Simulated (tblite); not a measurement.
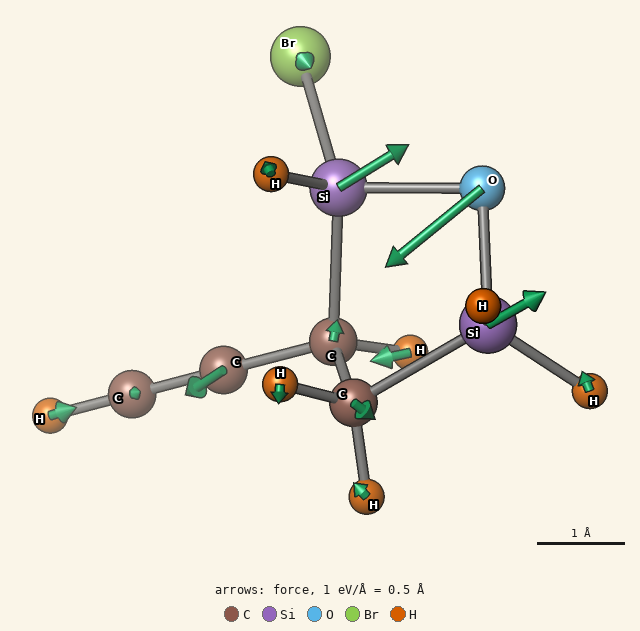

Starting geometry of C$_{4}$H$_{7}$BrOSi$_{2}$ with the computed forces as green arrows. The picture is a ball-and-stick view, seen from a free direction.

These are results of GFN2-xTB geometry optimisation, gas phase (tblite 0.8.0), not measurements. 

**Is this structure relaxed? If not, where do the atoms go?**

It isn't relaxed: the largest force vector, on the O atom, is 2.91 eV/Å. The final displacements have little in common with the starting forces (cosine between the two patterns 0.28). After 87 geometry steps the energy has fallen by 92.2 kJ/mol. The atom that moves furthest after the best rigid fit is the Br atom (1.27 Å). Largest moves by element: Br 1.27 Å, H 1.00 Å, O 0.76 Å, C 0.45 Å, Si 0.20 Å. Near-neighbour distances that change, for instance: O–Si 1.739 → 1.622 Å, O–Si 1.724 → 1.649 Å, Br–Si 2.229 → 2.199 Å, C–H 1.125 → 1.099 Å. Among the angles between lasting bonds that change: Si–O–Si 99.5° → 119.8°, C–C–Si 96.8° → 106.4°, C–C–Si 99.7° → 108.1°. Among other motions, torsion angles change about C–Si by about 45°, O–Si by about 40°, O–Si by about 25°.

Timing: the GFN2-xTB geometry optimisation behind this (15 atoms in its input) needed 1.4 s (wall time) on one thread of Arm Neoverse N1, with a peak memory of 0.18 GiB. The host was shared with other jobs.
